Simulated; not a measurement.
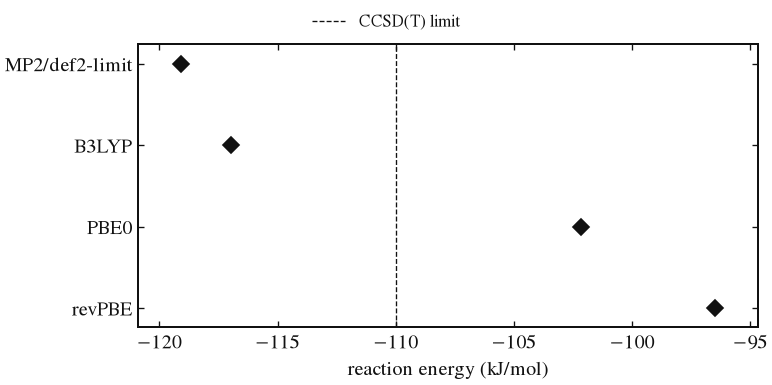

Electronic reaction energy of GaAlNH₅ ([NH2][AlH][GaH2]) + H₂O (O) → AlNH₄O ([NH2][AlH][OH]) + GaH₃ ([GaH3]) (SMILES in brackets) at several levels (functionals in def2-TZVPP unless a basis is named), isolated molecules at PBE0-D4 triple-zeta geometries, minima by their frequencies, no zero-point or thermal terms. The line is frozen-core CCSD(T) at the basis limit (MP2 extrapolated from triple and quadruple zeta, plus CCSD(T) less MP2 in a smaller set).

### Which level comes closest to the line (CCSD(T) limit), and which misses most?

Closest B3LYP (−117.0 kJ/mol), against −110.0 kJ/mol; farthest revPBE (−96.5 kJ/mol).

### Give the values.

```tsv
level	kJ/mol	less CCSD(T) limit
MP2/def2-limit	−119.1	−9.1
B3LYP	−117.0	−7.0
PBE0	−102.2	7.8
revPBE	−96.5	13.5
CCSD(T) limit	−110.0	0.0
```

Note: no scalar relativity up to krypton; outer-core shells are correlated without core-valence functions, which makes the correlated values less sure.
